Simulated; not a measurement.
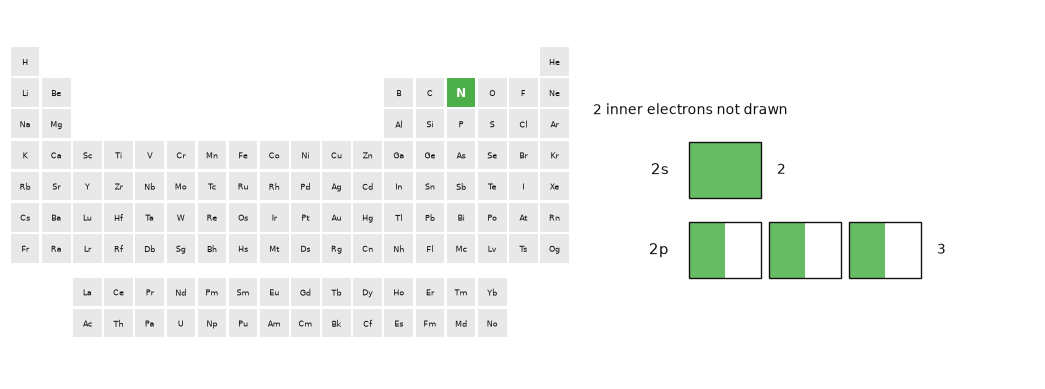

**Figure 1.** Left, the place of nitrogen in the periodic table; right, the outer shells as the input fills them: a box for each of the 2l + 1 orbitals, shaded by the share of the shell that is filled, with the electron count at the right.

# Atomic calculation, with input and output: N

- system: a free N atom in the configuration [He] 2s2 2p3 (high spin).
- method: non-relativistic Kohn-Sham, exchange-only PBE, spin-polarised, spherical densities, point nucleus (the in-house radial solver)

**Key numbers**

- outcome: converged
- total energy: −54.357785 hartree
- kinetic energy: 54.357785 hartree
- electron–nucleus energy: −128.201036 hartree
- Hartree energy: 26.005551 hartree
- exchange–correlation energy: −6.520086 hartree
- radius at density 0.001 e/bohr³: 3.45 bohr
- SCF iterations: 14
- hardware: 1 thread of Intel Xeon @ 2.90GHz, 163 GiB of memory available, shared host

**Input**
```
Z 7
configuration [He] 2s2 2p3
relativity non-relativistic
functional pbe,
spin polarised
nucleus point
```

Energies in input and log are in hartree, lengths in bohr.

Launched within a batch (the task file carries these settings):
```bash
python <driver script> task.json out
```

**The program's output**
```
1s      1   1.0000         -14.08994423
2s      1   1.0000          -0.70564372
2p      1   3.0000          -0.28462248
1s      2   1.0000         -14.02880123
2s      2   1.0000          -0.50584230
2p      2   0.0000          -0.10664968
Etot -54.35778527436054
Ekin 54.35778527293614
Encl -128.20103550415968
Eh 26.00555054745562
Exc -6.5200855905926245
err 6.140577605632236e-10
it 14
```

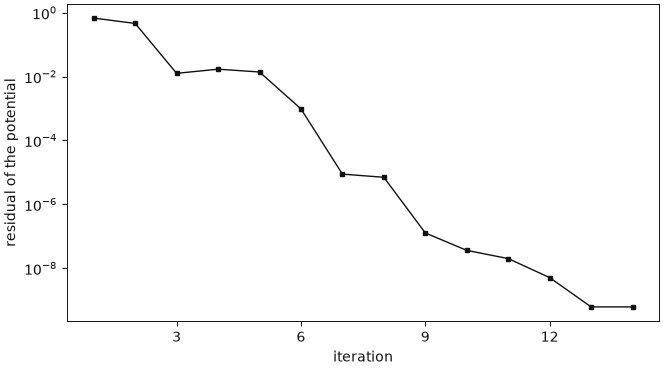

**Figure 2.** Convergence: residual of the potential against the iteration. The residual falls almost steadily, with no more than small rises or pauses. It goes from 0.68 to 6.1×10⁻¹⁰ in 14 steps.

**Orbitals**

```csv
orbital,occupation,energy (eV),⟨r⟩ (bohr),outer maximum (bohr)
1s up,1,−383.407,0.2304,0.148
1s down,1,−381.743,0.2295,0.148
2s up,1,−19.202,1.306,1.01
2s down,1,−13.765,1.388,1.03
2p up,3,−7.745,1.444,0.955
2p down,0,−2.902,1.793,1.02
```

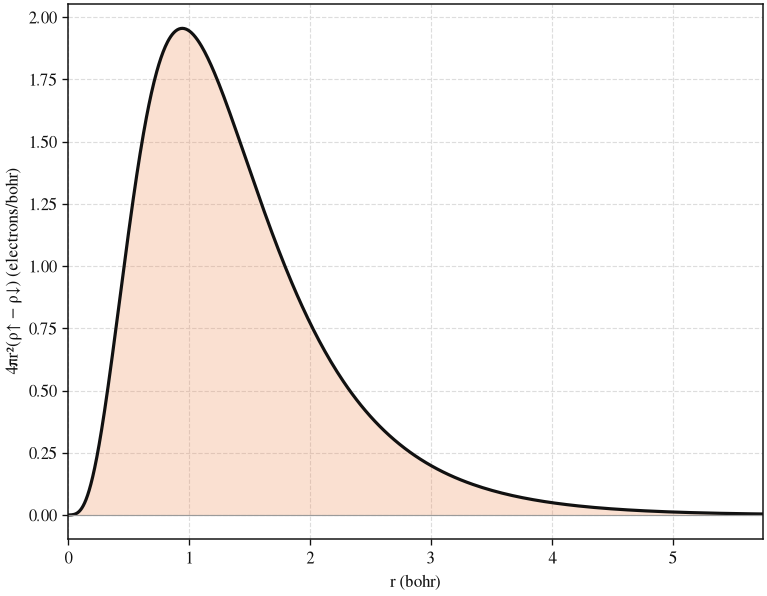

**Figure 3.** The radial spin density. The curve integrates to 3 unpaired electrons, held by 2p (+3). Its largest value, 1.96 electrons/bohr, lies near r = 0.95 bohr. Regions of the opposite sign are negligible. At the nucleus the spin density is 0.0634 bohr⁻³.

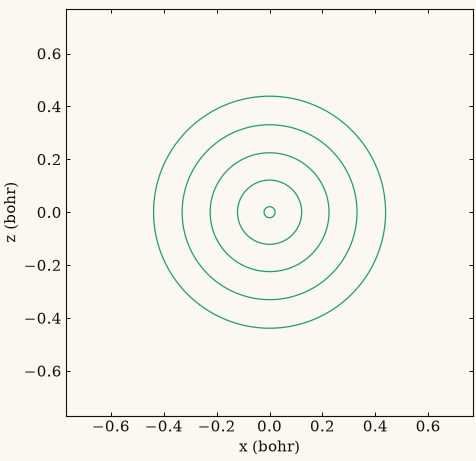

**Figure 4.** The 1s orbital of down spin. The radial function comes from the spherical calculation and is multiplied by a real spherical harmonic; the overall sign is chosen so that the largest lobe of P(r) is positive. In the xz plane through the nucleus, contours of ψ are drawn, solid for positive and dashed for negative values, each about twice the one before. It has no angular node and no radial node. The maximum of P² lies at 0.148 bohr, ⟨r⟩ = 0.230 bohr, 90 % of the charge lies within 0.411 bohr, and the eigenvalue is −381.7 eV, with 1 electron in the shell for this spin.

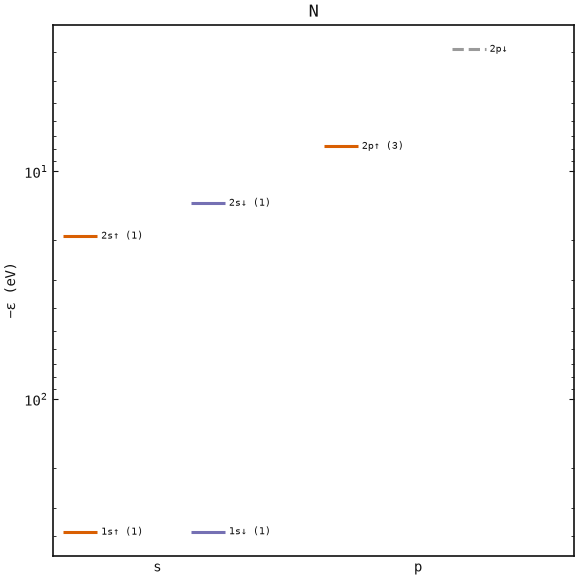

**Figure 5.** The occupied levels and a few empty ones, on a logarithmic scale of binding energy, are drawn by angular momentum (occupations in brackets, up spins at the left of each column and down spins at the right, empty levels dashed). The highest occupied level is 2p up at −7.74 eV. From the top down the occupied levels run 2p up (−7.74 eV), 2s down (−13.8 eV), 2s up (−19.2 eV), 1s down (−381.7 eV), 1s up (−383.4 eV). The lowest empty level drawn is 2p down at −2.90 eV. The largest exchange splitting (down less up) among the shells drawn in both spins is that of 2s, 5.44 eV.

Run time: the run behind this took 0.1 s of wall time on one thread of Intel Xeon Platinum 8375C. The machine was shared, so the time is rough.
